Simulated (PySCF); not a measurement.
# Geometry relaxation, with input and output: SiNH₂ClF (part 1 of 2)

The run: geometry relaxation of SiNH₂ClF, multiplicity 2, SMILES N[Si](F)Cl. Method and program: MP2/cc-pVDZ-DK, UHF, sfX2C (PySCF 2.14.0).

The geometry comes from this level: PBE0-D4/def2-TZVP. Figures and captions count atoms from 1; the log counts them from 0 in places.

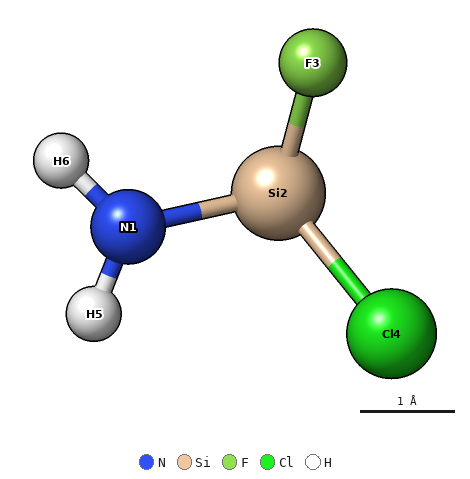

The input geometry (ball-and-stick view, seen on its broad side; atoms are numbered from 1 in the order of the input). Bond lengths as drawn: Cl–Si 2.06 Å, F–Si 1.60 Å, H–N 1.01 Å and N–Si 1.70 Å.

Input file (input.py)
```python
from pyscf import gto, mp
from pyscf.geomopt.geometric_solver import kernel as optimise

molecule = gto.M(
    atom='''
N   -0.453500   0.751300   0.053100
Si   0.437600  -0.601100  -0.475800
F    1.950700  -0.348100  -0.031300
Cl  -0.315600  -2.258400   0.480800
H   -1.460600   0.711500   0.073400
H   -0.116400   1.680800  -0.146500
''',
    basis='cc-pvdz-dk',
    verbose=3,
    charge=0,
    max_memory=1860,
    spin=1,
)

mf = molecule.UHF()
mf = mf.sfx2c1e()
mf.kernel()
pt = mp.MP2(mf, frozen=12).run()
converged, mol_eq = optimise(pt, maxsteps=50, coordsys='cart')
print('converged:', converged)
print(mol_eq.tostring())

mf.reset(mol_eq)
molecule = mol_eq
mf.kernel()
pt = mp.MP2(mf, frozen=12).run()
e_final = pt.e_tot
print('Final energy', e_final)
```

Launched with:
```bash
OMP_NUM_THREADS=1 python input.py
```

Log
```
WARN: HOMO -0.126700153149665 >= LUMO -0.126700153149665

converged SCF energy = -905.715618817317  <S^2> = 0.7556066  2S+1 = 2.0055988
E(UMP2) = -906.280880087841  E_corr = -0.56526127052435
E(SCS-UMP2) = -906.262405233008  E_corr = -0.546786415691013

#|     Arguments passed to driver run_optimizer():      |#
coordsys                  cart
customengine              <pyscf.geomopt.geometric_solver.PySCFEngine object>
maxiter                   50
----------------------------------------------------------
Custom engine selected.
Bonds will be generated from interatomic distances less than 1.20 times sum of covalent radii
18 Cartesian coordinates being used
Internal coordinate system (atoms numbered from 1):
Cartesian-X 1
Cartesian-Y 1
Cartesian-Z 1
Cartesian-X 2
Cartesian-Y 2
Cartesian-Z 2
Cartesian-X 3
Cartesian-Y 3
Cartesian-Z 3
Cartesian-X 4
Cartesian-Y 4
Cartesian-Z 4
Cartesian-X 5
Cartesian-Y 5
Cartesian-Z 5
Cartesian-X 6
Cartesian-Y 6
Cartesian-Z 6
<class 'geometric.internal.CartesianX'> : 6
<class 'geometric.internal.CartesianY'> : 6
<class 'geometric.internal.CartesianZ'> : 6
> ===== Optimization Info: ====
> Job type: Energy minimization
> Maximum number of optimization cycles: 50
> Initial / maximum trust radius (Angstrom): 0.100 / 0.300
> Convergence Criteria:
> Will converge when all 5 criteria are reached:
>  |Delta-E| < 1.00e-06
>  RMS-Grad  < 3.00e-04
>  Max-Grad  < 4.50e-04
>  RMS-Disp  < 1.20e-03
>  Max-Disp  < 1.80e-03
> === End Optimization Info ===

Geometry optimization cycle 1
Cartesian coordinates (Angstrom)
 Atom        New coordinates             dX        dY        dZ
   N  -0.453500   0.751300   0.053100    0.000000  0.000000  0.000000
  Si   0.437600  -0.601100  -0.475800    0.000000  0.000000  0.000000
   F   1.950700  -0.348100  -0.031300    0.000000  0.000000  0.000000
  Cl  -0.315600  -2.258400   0.480800    0.000000  0.000000  0.000000
   H  -1.460600   0.711500   0.073400    0.000000  0.000000  0.000000
   H  -0.116400   1.680800  -0.146500    0.000000  0.000000  0.000000

WARN: Mole.unit (angstrom) is changed to Bohr

converged SCF energy = -905.715618817243  <S^2> = 0.75560658  2S+1 = 2.0055987
E(UMP2_Scanner) = -906.280880084567  E_corr = -0.565261267323918
E(SCS-UMP2_Scanner) = -906.262405233003  E_corr = -0.546786415760029
--------------- UMP2_Scanner gradients ---------------
         x                y                z
0 N     0.0029814999    -0.0045710478    -0.0079760193
1 Si     0.0238766294     0.0087148134     0.0202845854
2 F    -0.0372736736    -0.0060035295    -0.0101461226
3 Cl     0.0046558711     0.0094021948    -0.0051540738
4 H     0.0078910360    -0.0002186280     0.0006588202
5 H    -0.0021313628    -0.0073238030     0.0023328101
----------------------------------------------
cycle 1: E = -906.280880085  dE = -906.281  norm(grad) = 0.0542424
Step    0 : Gradient = 2.214e-02/3.909e-02 (rms/max) Energy = -906.2808800846
Hessian Eigenvalues: 5.00000e-01 5.00000e-01 5.00000e-01 ... 5.00000e-01 5.00000e-01 5.00000e-01

Geometry optimization cycle 2
Cartesian coordinates (Angstrom)
 Atom        New coordinates             dX        dY        dZ
   N  -0.456655   0.756138   0.061541   -0.003155  0.004838  0.008441
  Si   0.412330  -0.610323  -0.497268   -0.025270 -0.009223 -0.021468
   F   1.990149  -0.341746  -0.020562    0.039449  0.006354  0.010738
  Cl  -0.320528  -2.268351   0.486255   -0.004928 -0.009951  0.005455
   H  -1.468952   0.711731   0.072703   -0.008352  0.000231 -0.000697
   H  -0.114144   1.688551  -0.148969    0.002256  0.007751 -0.002469
converged SCF energy = -905.715327069769  <S^2> = 0.75638854  2S+1 = 2.0063784
E(UMP2_Scanner) = -906.28298957995  E_corr = -0.567662510180579
E(SCS-UMP2_Scanner) = -906.264584591134  E_corr = -0.549257521364571
--------------- UMP2_Scanner gradients ---------------
         x                y                z
0 N     0.0031270230    -0.0038020770    -0.0047181304
1 Si    -0.0192411961    -0.0015340006     0.0006444970
2 F     0.0084013061     0.0020786033     0.0047914020
3 Cl     0.0037243306     0.0066938136    -0.0028792282
4 H     0.0038356172    -0.0016900391     0.0007210744
5 H     0.0001529192    -0.0017463003     0.0014403852
----------------------------------------------
cycle 2: E = -906.28298958  dE = -0.0021095  norm(grad) = 0.0246485
Step    1 : Displace = 2.344e-02/4.137e-02 (rms/max) Trust = 1.000e-01 (=) Grad = 1.006e-02/1.931e-02 (rms/max) E (change) = -906.2829895799 (-2.109e-03) Quality = 0.717
Along Cartesian-X 3 0.687
Hessian Eigenvalues: 3.84865e-01 5.00000e-01 5.00000e-01 ... 5.00000e-01 5.00000e-01 7.88130e-01

Geometry optimization cycle 3
Cartesian coordinates (Angstrom)
 Atom        New coordinates             dX        dY        dZ
   N  -0.459728   0.759983   0.066580   -0.003073  0.003846  0.005039
  Si   0.426350  -0.609994  -0.500178    0.014020  0.000329 -0.002910
   F   1.987135  -0.342864  -0.023567   -0.003014 -0.001118 -0.003005
  Cl  -0.324315  -2.275278   0.489363   -0.003788 -0.006927  0.003108
   H  -1.473211   0.713231   0.071997   -0.004259  0.001500 -0.000705
   H  -0.114031   1.690922  -0.150495    0.000113  0.002371 -0.001526
converged SCF energy = -905.71588197756  <S^2> = 0.75668165  2S+1 = 2.0066705
E(UMP2_Scanner) = -906.283524624656  E_corr = -0.567642647096096
E(SCS-UMP2_Scanner) = -906.265176327444  E_corr = -0.549294349883937
--------------- UMP2_Scanner gradients ---------------
         x                y                z
0 N    -0.0011504671     0.0013042534    -0.0024125471
1 Si    -0.0041052011    -0.0017169695    -0.0018128623
2 F     0.0000878399     0.0006681108     0.0020964161
3 Cl     0.0015400315     0.0026929181    -0.0003279466
4 H     0.0026029539    -0.0016378670     0.0011530996
5 H     0.0010248428    -0.0013104458     0.0013038403
----------------------------------------------
cycle 3: E = -906.283524625  dE = -0.000535045  norm(grad) = 0.00785923
Step    2 : Displace = 7.905e-03/1.432e-02 (rms/max) Trust = 1.000e-01 (=) Grad = 3.209e-03/4.805e-03 (rms/max) E (change) = -906.2835246247 (-5.350e-04) Quality = 1.238
Along Cartesian-X 2 0.724
Hessian Eigenvalues: 3.07520e-01 4.87093e-01 5.00000e-01 ... 5.00000e-01 5.00000e-01 7.72039e-01

Geometry optimization cycle 4
Cartesian coordinates (Angstrom)
 Atom        New coordinates             dX        dY        dZ
   N  -0.458499   0.758672   0.070672    0.001229 -0.001312  0.004091
  Si   0.432033  -0.607980  -0.498800    0.005682  0.002014  0.001378
   F   1.988469  -0.343605  -0.026246    0.001334 -0.000741 -0.002679
  Cl  -0.326951  -2.279967   0.490287   -0.002635 -0.004688  0.000924
   H  -1.477503   0.715628   0.070314   -0.004293  0.002397 -0.001684
   H  -0.115348   1.693252  -0.152526   -0.001318  0.002330 -0.002031
converged SCF energy = -905.715821529228  <S^2> = 0.75674229  2S+1 = 2.006731
E(UMP2_Scanner) = -906.283612298243  E_corr = -0.567790769015166
E(SCS-UMP2_Scanner) = -906.265293085822  E_corr = -0.549471556594331
--------------- UMP2_Scanner gradients ---------------
         x                y                z
0 N     0.0022428401    -0.0021675298    -0.0018051023
1 Si     0.0005858974     0.0009967088    -0.0017252721
2 F    -0.0028495527     0.0000914378     0.0008864480
3 Cl     0.0003875778     0.0005882280     0.0008457665
4 H    -0.0021079340    -0.0011182971     0.0012067133
5 H     0.0017411713     0.0016094522     0.0005914467
----------------------------------------------
cycle 4: E = -906.283612298  dE = -8.76736e-05  norm(grad) = 0.00636771
Step    3 : Displace = 4.758e-03/6.186e-03 (rms/max) Trust = 1.414e-01 (+) Grad = 2.600e-03/3.604e-03 (rms/max) E (change) = -906.2836122982 (-8.767e-05) Quality = 1.038
Along Cartesian-X 2 0.488
Hessian Eigenvalues: 1.73060e-01 4.43419e-01 5.00000e-01 ... 5.00000e-01 7.40687e-01 9.77692e-01

Geometry optimization cycle 5
Cartesian coordinates (Angstrom)
 Atom        New coordinates             dX        dY        dZ
   N  -0.460467   0.760548   0.074986   -0.001967  0.001876  0.004314
  Si   0.434850  -0.608040  -0.496342    0.002818 -0.000061  0.002458
   F   1.992231  -0.344124  -0.028709    0.003762 -0.000518 -0.002463
  Cl  -0.328897  -2.283328   0.489967   -0.001947 -0.003361 -0.000320
   H  -1.477580   0.718156   0.068088   -0.000077  0.002528 -0.002226
   H  -0.117937   1.692789  -0.154290   -0.002588 -0.000463 -0.001764
converged SCF energy = -905.715852766023  <S^2> = 0.7568214  2S+1 = 2.0068098
E(UMP2_Scanner) = -906.283677429835  E_corr = -0.567824663811686
E(SCS-UMP2_Scanner) = -906.265368577779  E_corr = -0.549515811755837
--------------- UMP2_Scanner gradients ---------------
         x                y                z
0 N    -0.0006729427     0.0001786334    -0.0013922515
1 Si     0.0027419230     0.0002340428    -0.0022635983
2 F    -0.0028231988     0.0000131366     0.0004815410
3 Cl    -0.0001898434    -0.0003395015     0.0012002176
4 H    -0.0003719805    -0.0007494821     0.0012064603
5 H     0.0013160425     0.0006631708     0.0007676308
----------------------------------------------
cycle 5: E = -906.28367743  dE = -6.51316e-05  norm(grad) = 0.00546177
Step    4 : Displace = 4.022e-03/5.099e-03 (rms/max) Trust = 2.000e-01 (+) Grad = 2.230e-03/3.563e-03 (rms/max) E (change) = -906.2836774298 (-6.513e-05) Quality = 1.482
Along Cartesian-Z 1 0.438
Hessian Eigenvalues: 7.57446e-02 4.19148e-01 5.00000e-01 ... 5.08548e-01 7.56179e-01 1.17473e+00

Geometry optimization cycle 6
Cartesian coordinates (Angstrom)
 Atom        New coordinates             dX        dY        dZ
   N  -0.461395   0.762450   0.084325   -0.000928  0.001903  0.009339
  Si   0.437000  -0.607738  -0.488485    0.002150  0.000302  0.007857
   F   2.000874  -0.345298  -0.033964    0.008643 -0.001175 -0.005255
  Cl  -0.331868  -2.288494   0.487768   -0.002971 -0.005166 -0.002199
   H  -1.478510   0.723378   0.062600   -0.000930  0.005223 -0.005488
   H  -0.123901   1.691702  -0.158544   -0.005965 -0.001087 -0.004254
converged SCF energy = -905.715792853795  <S^2> = 0.75684869  2S+1 = 2.006837
E(UMP2_Scanner) = -906.283775421991  E_corr = -0.567982568196167
E(SCS-UMP2_Scanner) = -906.265471995822  E_corr = -0.549679142026942
--------------- UMP2_Scanner gradients ---------------
         x                y                z
0 N    -0.0010794292     0.0016500600    -0.0014359616
1 Si     0.0027678965    -0.0003843157    -0.0017959551
2 F    -0.0009314651     0.0001931311     0.0001432253
3 Cl    -0.0007413375    -0.0010904387     0.0010838486
4 H    -0.0001946136     0.0001402831     0.0010119217
5 H     0.0001789489    -0.0005087198     0.0009929211
----------------------------------------------
cycle 6: E = -906.283775422  dE = -9.79922e-05  norm(grad) = 0.0048147
Step    5 : Displace = 8.320e-03/1.018e-02 (rms/max) Trust = 2.828e-01 (+) Grad = 1.966e-03/3.322e-03 (rms/max) E (change) = -906.2837754220 (-9.799e-05) Quality = 1.418
Along Cartesian-Z 1 0.458
Hessian Eigenvalues: 4.74451e-02 3.89467e-01 5.00000e-01 ... 5.36938e-01 7.22804e-01 1.15516e+00

Geometry optimization cycle 7
Cartesian coordinates (Angstrom)
 Atom        New coordinates             dX        dY        dZ
   N  -0.462099   0.762430   0.094207   -0.000704 -0.000020  0.009882
  Si   0.436867  -0.606976  -0.479767   -0.000134  0.000762  0.008717
   F   2.007674  -0.346787  -0.038796    0.006800 -0.001489 -0.004832
  Cl  -0.333345  -2.291374   0.484683   -0.001476 -0.002880 -0.003085
   H  -1.478091   0.727293   0.056776    0.000419  0.003914 -0.005824
   H  -0.128806   1.691415  -0.163403   -0.004905 -0.000287 -0.004859
converged SCF energy = -905.715686249166  <S^2> = 0.75678227  2S+1 = 2.0067708
E(UMP2_Scanner) = -906.283826977592  E_corr = -0.568140728425322
E(SCS-UMP2_Scanner) = -906.265515679765  E_corr = -0.54982943059855
--------------- UMP2_Scanner gradients ---------------
         x                y                z
0 N    -0.0021990544    -0.0009280693    -0.0012590883
1 Si     0.0012252055    -0.0005458366    -0.0002717489
2 F     0.0009731530     0.0003488725    -0.0001431589
3 Cl    -0.0007857583    -0.0008526974     0.0004278949
4 H     0.0008522032     0.0010146583     0.0007612604
5 H    -0.0000657489     0.0009630726     0.0004848409
----------------------------------------------
cycle 7: E = -906.283826978  dE = -5.15556e-05  norm(grad) = 0.00390825
Step    6 : Displace = 7.786e-03/9.907e-03 (rms/max) Trust = 3.000e-01 (+) Grad = 1.596e-03/2.699e-03 (rms/max) E (change) = -906.2838269776 (-5.156e-05) Quality = 1.156
Along Cartesian-Z 1 0.518
Hessian Eigenvalues: 3.95413e-02 3.33171e-01 4.93484e-01 ... 6.32861e-01 7.82811e-01 1.09163e+00

Geometry optimization cycle 8
Cartesian coordinates (Angstrom)
 Atom        New coordinates             dX        dY        dZ
   N  -0.460282   0.764137   0.099798    0.001817  0.001707  0.005590
  Si   0.435566  -0.606189  -0.475764   -0.001301  0.000787  0.004003
   F   2.009212  -0.347853  -0.040695    0.001538 -0.001066 -0.001899
  Cl  -0.332997  -2.291501   0.482838    0.000348 -0.000126 -0.001845
   H  -1.478392   0.727709   0.053432   -0.000300  0.000416 -0.003344
   H  -0.130908   1.689697  -0.165909   -0.002102 -0.001718 -0.002506
converged SCF energy = -905.715664359823  <S^2> = 0.75673648  2S+1 = 2.0067252
E(UMP2_Scanner) = -906.283848400911  E_corr = -0.568184041087345
E(SCS-UMP2_Scanner) = -906.26552846844  E_corr = -0.549864108616261
--------------- UMP2_Scanner gradients ---------------
         x                y                z
0 N     0.0011280296     0.0007074075    -0.0018355678
1 Si     0.0000963462    -0.0008546330     0.0006885099
2 F     0.0015183732     0.0004484410    -0.0002293711
3 Cl    -0.0005315561    -0.0003609925    -0.0001000802
4 H    -0.0011773592     0.0010582235     0.0004955906
5 H    -0.0010338337    -0.0009984465     0.0009809186
----------------------------------------------
cycle 8: E = -906.283848401  dE = -2.14233e-05  norm(grad) = 0.00388812
Step    7 : Displace = 3.906e-03/6.122e-03 (rms/max) Trust = 3.000e-01 (=) Grad = 1.587e-03/2.268e-03 (rms/max) E (change) = -906.2838484009 (-2.142e-05) Quality = 1.111
Along Cartesian-Z 1 0.584
Hessian Eigenvalues: 3.58519e-02 2.01856e-01 4.40965e-01 ... 7.41359e-01 1.01391e+00 1.31053e+00

Geometry optimization cycle 9
Cartesian coordinates (Angstrom)
 Atom        New coordinates             dX        dY        dZ
   N  -0.459706   0.764746   0.105799    0.000576  0.000609  0.006001
  Si   0.433616  -0.604618  -0.473737   -0.001950  0.001571  0.002027
   F   2.008377  -0.349125  -0.041505   -0.000835 -0.001272 -0.000810
  Cl  -0.331756  -2.290618   0.481465    0.001241  0.000883 -0.001374
   H  -1.477206   0.726394   0.050443    0.001186 -0.001315 -0.002990
   H  -0.131126   1.689220  -0.168764   -0.000218 -0.000477 -0.002855
converged SCF energy = -905.715664754502  <S^2> = 0.75670169  2S+1 = 2.0066905
E(UMP2_Scanner) = -906.283878457537  E_corr = -0.568213703035118
E(SCS-UMP2_Scanner) = -906.26554991009  E_corr = -0.549885155588059
```

Cost: the PySCF run behind this (6 atoms in its input) took 2.6 min of wall time on one thread of Intel Xeon Platinum 8375C (Ice Lake). The host was shared, so the time is rough.
